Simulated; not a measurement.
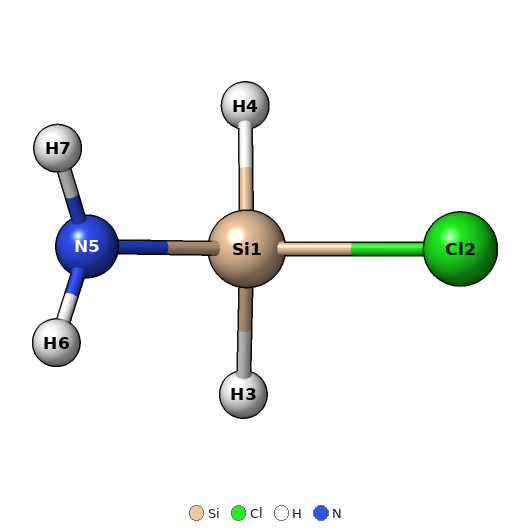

Harmonic vibrations computed with RKS PBE0-D4/def2-TZVP at a stationary point of the same level.

Question: How many imaginary frequencies does it have?

Answer: A minimum: no imaginary frequency, and the lowest mode lies at 233 cm⁻¹.

Question: How many vibrational modes are there, and where do they lie?

Answer: 15 modes: 233, 243, 430, 526, 537, 759, 875, 899, 912, 940, 1585, 2258, 2268, 3603, 3696 cm⁻¹.

The PBE0-D4/def2-TZVP vibrational analysis behind this (7 atoms in its input) needed 26 s (wall time) on 4 threads (processor not recorded). The program was a development build.
